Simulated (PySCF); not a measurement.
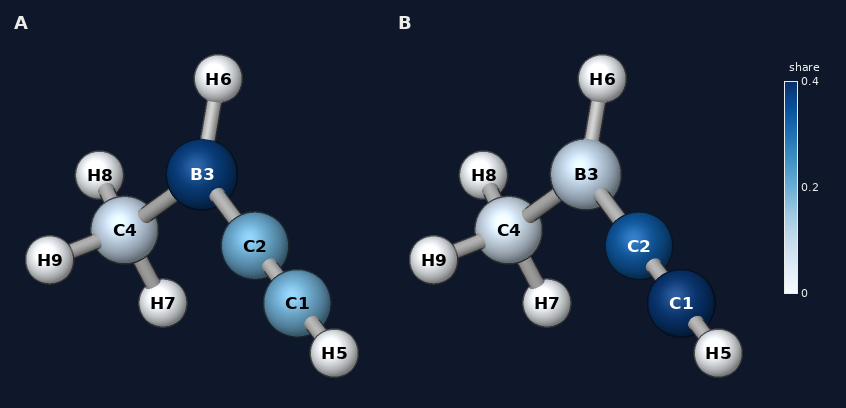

Each panel colours the atoms by their Löwdin share in one orbital (up to four of the largest shares; other atoms are shown as zero). The computed structure is the end point of a GFN2-xTB optimisation. No frequency run is at hand to confirm it as a minimum. Computed with CAM-B3LYP/def2-SVPD (PySCF 2.14.0).

Question: The panels show the HOMO, LUMO, in some order. Which is which?

Answer: A: LUMO, −0.80 eV; B3 0.38, C2 0.20, C1 0.19, C4 0.09
B: HOMO, −9.32 eV; C1 0.39, C2 0.34, B3 0.10, C4 0.07

The geometry is semi-empirical. Around B such bond lengths and angles can be off by a tenth of an ångström or more and by several degrees, and values that hang on the shape move with them.

Cost: the TDDFT CAM-B3LYP/def2-SVPD run behind this (9 atoms in its input) took 5.4 s (wall time) on one thread of Arm Neoverse V2, with a peak memory of 0.5 GiB. The host was shared, so the time is rough.
